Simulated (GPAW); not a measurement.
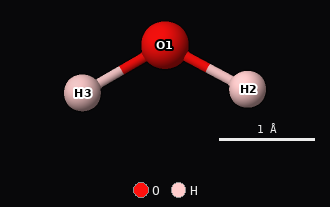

*The input geometry (ball-and-stick view, seen at a tilt; atoms are numbered from 1 in the order of the input).*

Bond lengths as drawn: H–O 1.00 Å.

**Molecular dynamics of H2O (charge +1)**

The run: molecular dynamics of H2O, charge +1, multiplicity 2. Method and program: AM05/real-space grid, UKS, scalar-relativistic datasets (GPAW 26.7.0).

The geometry comes from this level: GFN2-xTB.

**The input (run.py)**
```python
import numpy as np
from ase import Atoms, units
from ase.md.nvtberendsen import NVTBerendsen
from ase.md.velocitydistribution import MaxwellBoltzmannDistribution, Stationary, ZeroRotation
from gpaw import GPAW, setup_paths
from gpaw.atom.configurations import parameters
from gpaw.atom.generator import Generator

molecule = Atoms(["O", "H", "H"],
    positions=[[ -0.257730,   0.170410,  -0.119700],
               [  0.490020,   0.658280,   0.340630],
               [ -0.232290,  -0.828700,  -0.220940]])
molecule.set_cell([10.0, 10.0, 10.0])
molecule.center()
molecule.set_initial_magnetic_moments([1.0, 0.0, 0.0])

for symbol in ["H", "O"]:
    Generator(symbol, xcname="AM05", scalarrel=True, nofiles=True, txt=None).run(**parameters[symbol])
setup_paths.insert(0, ".")

calc = GPAW(mode="fd",
            symmetry="off",
            h=0.2,
            maxiter=100,
            poissonsolver={"name": "fd"},
            xc="AM05",
            occupations={"name": "fermi-dirac", "width": 0.01, "fixmagmom": True},
            charge=1,
            txt="H2O.txt")
molecule.calc = calc

rng = np.random.default_rng(186)
MaxwellBoltzmannDistribution(molecule, temperature_K=500, rng=rng)
Stationary(molecule)
ZeroRotation(molecule)
dyn = NVTBerendsen(molecule, timestep=0.5 * units.fs, temperature_K=500, taut=50 * units.fs, trajectory="md.traj", logfile="-")
dyn.run(30)
```

Launch command:
```bash
python run.py
```

**The program's output**
```
DeprecationWarning: Use thermalize_momenta
Time[ps]      Etot[eV]     Epot[eV]     Ekin[eV]    T[K]
0.0000          -1.7784      -1.9715       0.1931   497.8
0.0005          -1.7780      -1.9506       0.1726   445.0
0.0010          -1.7769      -1.9165       0.1396   360.0
0.0015          -1.7755      -1.8756       0.1002   258.3
0.0020          -1.7738      -1.8354       0.0616   158.8
0.0025          -1.7720      -1.8026       0.0306    79.0
0.0030          -1.7702      -1.7821       0.0119    30.7
0.0035          -1.7684      -1.7758       0.0074    19.1
0.0040          -1.7675      -1.7851       0.0176    45.4
0.0045          -1.7665      -1.8071       0.0407   104.9
0.0050          -1.7659      -1.8361       0.0702   181.1
0.0055          -1.7657      -1.8643       0.0986   254.3
0.0060          -1.7656      -1.8840       0.1184   305.4
0.0065          -1.7654      -1.8905       0.1251   322.5
0.0070          -1.7646      -1.8853       0.1207   311.2
0.0075          -1.7632      -1.8784       0.1152   297.1
0.0080          -1.7618      -1.8832       0.1214   313.2
0.0085          -1.7609      -1.9081       0.1472   379.5
0.0090          -1.7604      -1.9495       0.1890   487.4
0.0095          -1.7607      -1.9941       0.2334   601.9
0.0100          -1.7606      -2.0264       0.2657   685.3
0.0105          -1.7602      -2.0373       0.2771   714.5
0.0110          -1.7596      -2.0260       0.2664   686.9
0.0115          -1.7590      -1.9967       0.2378   613.1
0.0120          -1.7580      -1.9571       0.1991   513.4
0.0125          -1.7573      -1.9151       0.1578   406.9
0.0130          -1.7563      -1.8772       0.1209   311.8
0.0135          -1.7552      -1.8487       0.0935   241.2
0.0140          -1.7543      -1.8327       0.0784   202.2
0.0145          -1.7535      -1.8292       0.0757   195.2
0.0150          -1.7528      -1.8358       0.0829   213.8
```

**Trajectory as extended XYZ (Å, eV, eV/Å), 31 frames, from step=0 to step=30**
```
3
Properties=species:S:1:pos:R:3:forces:R:3 step=0 time_fs=0.0 energy=-1.97150 temperature=497.8
O     4.6261    5.2556    4.8205   -1.2002   0.5876  -0.5377
H     5.3739    5.7435    5.2808    0.5632  -0.3390   0.2770
H     4.6516    4.2565    4.7192    0.5411  -0.3456   0.2473
3
Properties=species:S:1:pos:R:3:forces:R:3 step=1 time_fs=0.5 energy=-1.95055 temperature=445.0
O     4.6265    5.2543    4.8205   -0.7517   0.9682  -0.2520
H     5.3809    5.7664    5.2872    0.0370  -0.7803  -0.0505
H     4.6380    4.2542    4.7116    0.6243  -0.2782   0.2996
3
Properties=species:S:1:pos:R:3:forces:R:3 step=2 time_fs=1.0 energy=-1.91651 temperature=360.0
O     4.6268    5.2532    4.8206   -0.3799   1.2593  -0.0177
H     5.3881    5.7876    5.2936   -0.3940  -1.1586  -0.3322
H     4.6259    4.2513    4.7046    0.6844  -0.1880   0.3431
3
Properties=species:S:1:pos:R:3:forces:R:3 step=3 time_fs=1.5 energy=-1.87563 temperature=258.3
O     4.6271    5.2522    4.8206   -0.1016   1.4522   0.1549
H     5.3945    5.8060    5.2991   -0.7147  -1.4643  -0.5530
H     4.6156    4.2480    4.6985    0.7416  -0.0697   0.3840
3
Properties=species:S:1:pos:R:3:forces:R:3 step=4 time_fs=2.0 energy=-1.83540 temperature=158.8
O     4.6273    5.2515    4.8207    0.0844   1.5553   0.2672
H     5.3992    5.8212    5.3034   -0.9520  -1.6921  -0.7076
H     4.6070    4.2446    4.6933    0.7859   0.0516   0.4170
3
Properties=species:S:1:pos:R:3:forces:R:3 step=5 time_fs=2.5 energy=-1.80264 temperature=79.0
O     4.6276    5.2510    4.8208    0.1862   1.5828   0.3251
H     5.4018    5.8324    5.3060   -1.0861  -1.8249  -0.7992
H     4.6003    4.2414    4.6891    0.8187   0.1741   0.4505
3
Properties=species:S:1:pos:R:3:forces:R:3 step=6 time_fs=3.0 energy=-1.78211 temperature=30.7
O     4.6279    5.2507    4.8209    0.2125   1.5490   0.3348
H     5.4018    5.8396    5.3067   -1.1357  -1.8851  -0.8334
H     4.5954    4.2385    4.6858    0.8367   0.2846   0.4715
3
Properties=species:S:1:pos:R:3:forces:R:3 step=7 time_fs=3.5 energy=-1.77585 temperature=19.1
O     4.6283    5.2506    4.8211    0.1655   1.4609   0.2988
H     5.3991    5.8427    5.3055   -1.1081  -1.8865  -0.8183
H     4.5924    4.2362    4.6835    0.8460   0.3779   0.4881
3
Properties=species:S:1:pos:R:3:forces:R:3 step=8 time_fs=4.0 energy=-1.78513 temperature=45.4
O     4.6287    5.2508    4.8214    0.0376   1.3182   0.2123
H     5.3934    5.8415    5.3022   -0.9898  -1.8165  -0.7479
H     4.5913    4.2347    4.6822    0.8504   0.4476   0.4993
3
Properties=species:S:1:pos:R:3:forces:R:3 step=9 time_fs=4.5 energy=-1.80712 temperature=104.9
O     4.6292    5.2512    4.8218   -0.1777   1.1235   0.0725
H     5.3852    5.8357    5.2968   -0.7618  -1.6682  -0.6136
H     4.5922    4.2342    4.6822    0.8481   0.4823   0.5010
3
Properties=species:S:1:pos:R:3:forces:R:3 step=10 time_fs=5.0 energy=-1.83609 temperature=181.1
O     4.6296    5.2518    4.8221   -0.4871   0.8768  -0.1250
H     5.3750    5.8258    5.2899   -0.4426  -1.4282  -0.4126
H     4.5954    4.2349    4.6833    0.8380   0.4765   0.4928
3
Properties=species:S:1:pos:R:3:forces:R:3 step=11 time_fs=5.5 energy=-1.86426 temperature=254.3
O     4.6300    5.2525    4.8225   -0.8964   0.5778  -0.3827
H     5.3637    5.8125    5.2820   -0.0172  -1.0897  -0.1316
H     4.6006    4.2368    4.6857    0.8195   0.4288   0.4756
3
Properties=species:S:1:pos:R:3:forces:R:3 step=12 time_fs=6.0 energy=-1.88404 temperature=305.4
O     4.6302    5.2533    4.8228   -1.3993   0.2345  -0.6956
H     5.3524    5.7966    5.2738    0.5239  -0.6879   0.2000
H     4.6079    4.2398    4.6893    0.7867   0.3366   0.4455
3
Properties=species:S:1:pos:R:3:forces:R:3 step=13 time_fs=6.5 energy=-1.89049 temperature=322.5
O     4.6303    5.2542    4.8230   -1.9625  -0.1247  -1.0416
H     5.3424    5.7791    5.2661    1.1357  -0.1900   0.5932
H     4.6172    4.2438    4.6940    0.7345   0.2053   0.4026
3
Properties=species:S:1:pos:R:3:forces:R:3 step=14 time_fs=7.0 energy=-1.88529 temperature=311.2
O     4.6300    5.2550    4.8230   -2.5103  -0.4454  -1.3723
H     5.3351    5.7611    5.2598    1.7206   0.2917   0.9701
H     4.6283    4.2483    4.6997    0.6747   0.0450   0.3595
3
Properties=species:S:1:pos:R:3:forces:R:3 step=15 time_fs=7.5 energy=-1.87836 temperature=297.1
O     4.6294    5.2558    4.8228   -2.9275  -0.6541  -1.6163
H     5.3320    5.7439    5.2558    2.2134   0.6775   1.2687
H     4.6412    4.2530    4.7063    0.6147  -0.1305   0.3049
3
Properties=species:S:1:pos:R:3:forces:R:3 step=16 time_fs=8.0 energy=-1.88320 temperature=313.2
O     4.6284    5.2565    4.8224   -3.0882  -0.6865  -1.6981
H     5.3344    5.7284    5.2549    2.4499   0.8852   1.4169
H     4.6556    4.2576    4.7137    0.5369  -0.3086   0.2440
3
Properties=species:S:1:pos:R:3:forces:R:3 step=17 time_fs=8.5 energy=-1.90810 temperature=379.5
O     4.6268    5.2571    4.8218   -2.9116  -0.5283  -1.5745
H     5.3426    5.7150    5.2575    2.3469   0.8921   1.3683
H     4.6715    4.2614    4.7218    0.4547  -0.4732   0.1800
3
Properties=species:S:1:pos:R:3:forces:R:3 step=18 time_fs=9.0 energy=-1.94945 temperature=487.4
O     4.6249    5.2576    4.8209   -2.4087  -0.2359  -1.2620
H     5.3567    5.7038    5.2633    1.9304   0.7098   1.1274
H     4.6886    4.2643    4.7303    0.3827  -0.5852   0.1210
3
Properties=species:S:1:pos:R:3:forces:R:3 step=19 time_fs=9.5 energy=-1.99411 temperature=601.9
O     4.6226    5.2581    4.8198   -1.6789   0.0887  -0.8292
H     5.3754    5.6944    5.2718    1.2804   0.4289   0.7422
H     4.7067    4.2658    4.7391    0.3005  -0.6260   0.0656
3
Properties=species:S:1:pos:R:3:forces:R:3 step=20 time_fs=10.0 energy=-2.02637 temperature=685.3
O     4.6200    5.2586    4.8186   -0.8548   0.3466  -0.3606
H     5.3972    5.6861    5.2821    0.5780   0.1566   0.3254
H     4.7256    4.2660    4.7481    0.1897  -0.5893   0.0132
3
Properties=species:S:1:pos:R:3:forces:R:3 step=21 time_fs=10.5 energy=-2.03728 temperature=714.5
O     4.6173    5.2592    4.8173   -0.0422   0.4792   0.0796
H     5.4204    5.6783    5.2933   -0.1068  -0.0820  -0.0856
H     4.7449    4.2647    4.7571    0.0717  -0.4830  -0.0396
3
Properties=species:S:1:pos:R:3:forces:R:3 step=22 time_fs=11.0 energy=-2.02600 temperature=686.9
O     4.6146    5.2599    4.8160    0.6895   0.4756   0.4553
H     5.4434    5.6703    5.3042   -0.7029  -0.2464  -0.4188
H     4.7645    4.2624    4.7660   -0.0552  -0.3176  -0.0803
3
Properties=species:S:1:pos:R:3:forces:R:3 step=23 time_fs=11.5 energy=-1.99672 temperature=613.1
O     4.6121    5.2606    4.8149    1.3184   0.3592   0.7594
H     5.4648    5.6619    5.3141   -1.2095  -0.3259  -0.6889
H     4.7840    4.2594    4.7748   -0.1879  -0.1303  -0.1335
3
Properties=species:S:1:pos:R:3:forces:R:3 step=24 time_fs=12.0 energy=-1.95706 temperature=513.4
O     4.6097    5.2614    4.8138    1.8363   0.1671   0.9949
H     5.4833    5.6527    5.3224   -1.5873  -0.3462  -0.8865
H     4.8030    4.2562    4.7833   -0.2978   0.0784  -0.1695
3
Properties=species:S:1:pos:R:3:forces:R:3 step=25 time_fs=12.5 energy=-1.91508 temperature=406.9
O     4.6076    5.2622    4.8129    2.2429  -0.0625   1.1676
H     5.4981    5.6428    5.3287   -1.8546  -0.3118  -1.0046
H     4.8214    4.2533    4.7914   -0.4446   0.2801  -0.2052
3
Properties=species:S:1:pos:R:3:forces:R:3 step=26 time_fs=13.0 energy=-1.87716 temperature=311.8
O     4.6059    5.2630    4.8122    2.5428  -0.2992   1.2840
H     5.5084    5.6322    5.3326   -2.0089  -0.2385  -1.0623
H     4.8388    4.2511    4.7991   -0.5890   0.4442  -0.2489
3
Properties=species:S:1:pos:R:3:forces:R:3 step=27 time_fs=13.5 energy=-1.84870 temperature=241.2
O     4.6045    5.2637    4.8116    2.7373  -0.5208   1.3482
H     5.5141    5.6211    5.3340   -2.0638  -0.1479  -1.0768
H     4.8548    4.2500    4.8063   -0.7212   0.5633  -0.2963
3
Properties=species:S:1:pos:R:3:forces:R:3 step=28 time_fs=14.0 energy=-1.83267 temperature=202.2
O     4.6035    5.2644    4.8113    2.8235  -0.7167   1.3603
H     5.5148    5.6097    5.3328   -2.0265  -0.0188  -1.0363
H     4.8693    4.2503    4.8128   -0.8485   0.6177  -0.3412
3
Properties=species:S:1:pos:R:3:forces:R:3 step=29 time_fs=14.5 energy=-1.82921 temperature=195.2
O     4.6030    5.2650    4.8112    2.7923  -0.8820   1.3166
H     5.5107    5.5982    5.3292   -1.8954   0.1575  -0.9515
H     4.8819    4.2523    4.8185   -0.9513   0.6092  -0.3888
3
Properties=species:S:1:pos:R:3:forces:R:3 step=30 time_fs=15.0 energy=-1.83576 temperature=213.8
O     4.6029    5.2655    4.8112    2.6309  -1.0185   1.2105
H     5.5021    5.5871    5.3232   -1.6551   0.3756  -0.8011
H     4.8923    4.2558    4.8233   -1.0287   0.5321  -0.4429
```

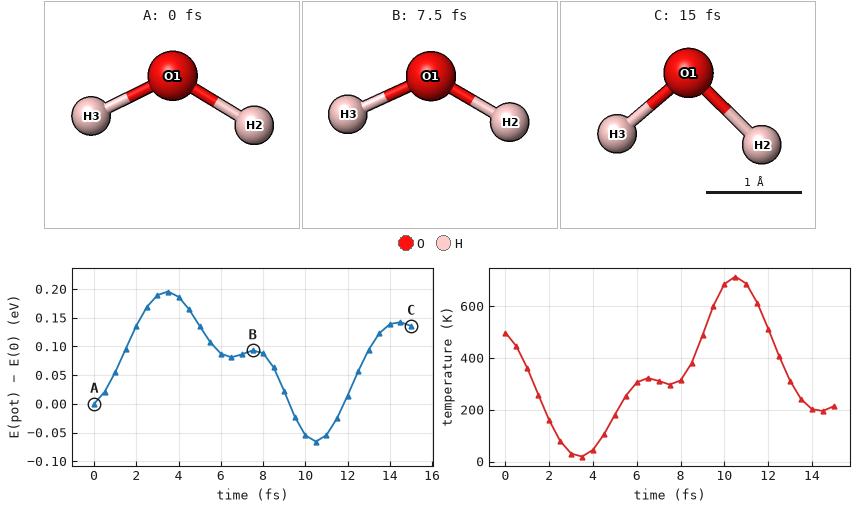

*Frames of the molecular dynamics (ball-and-stick, seen at a tilt) above the curves, on which the letters mark them.*

The trajectory kept here has 31 frames over 15 fs. The temperature starts at 498 K, ranges from 19 to 714 K and averages 429 K over the second half. The potential energy ends 0.136 eV above its first value. After an unweighted best fit of the last frame on the first, the root-mean-square displacement is 0.14 Å.

**Results in brief**

```tsv
quantity	value
outcome	finished
mean temperature over the second half	429 K
trajectory	31 frames kept, 15 fs
hardware	1 thread of Arm Neoverse V1, 24 GiB of memory available, shared host
wall time	6.5 min
peak memory	0.46 GiB
```

The record of the run, not the program, notes: datasets made with stock radii, not tested. So short a trajectory is not equilibrated.
